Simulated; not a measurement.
# IF: crystal structure

IF, orthorhombic, space group Cmcm (No. 63), a = 7.833 Å, b = 3.957 Å and c = 7.569 Å. The picture shows the structure after relaxing cell and atoms with PBEsol.

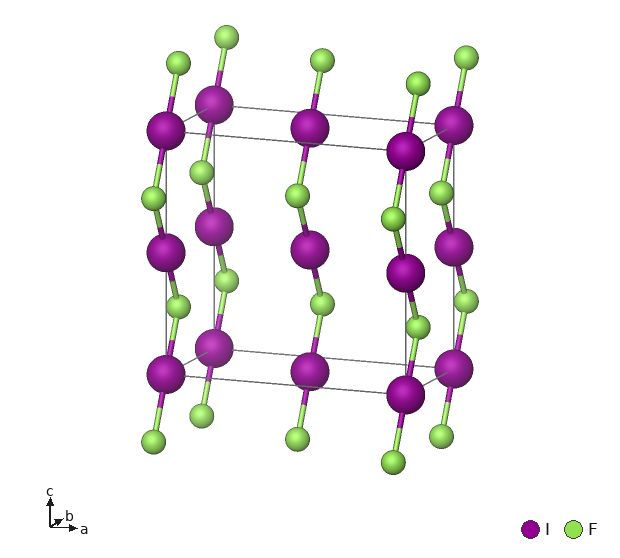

The frame is the conventional cell. Atoms beyond the cell are drawn where they complete the neighbours of those inside.

Around each I lie two F, in a straight line, 2.15 Å away. Each F is bound to two I. The bonds drawn link the atoms into chains.

With 4 formula units in a cell of 234.6 Å³ the density is 4.13 g/cm³. The structure was constructed for the calculation and doesn't come from an experiment.

Run time: 28 s on 8 threads of Arm Neoverse V2, shared host (cell relaxation, PBEsol, IF, 4 atoms, k-mesh 8×8×4, cutoff 1142.9 eV).
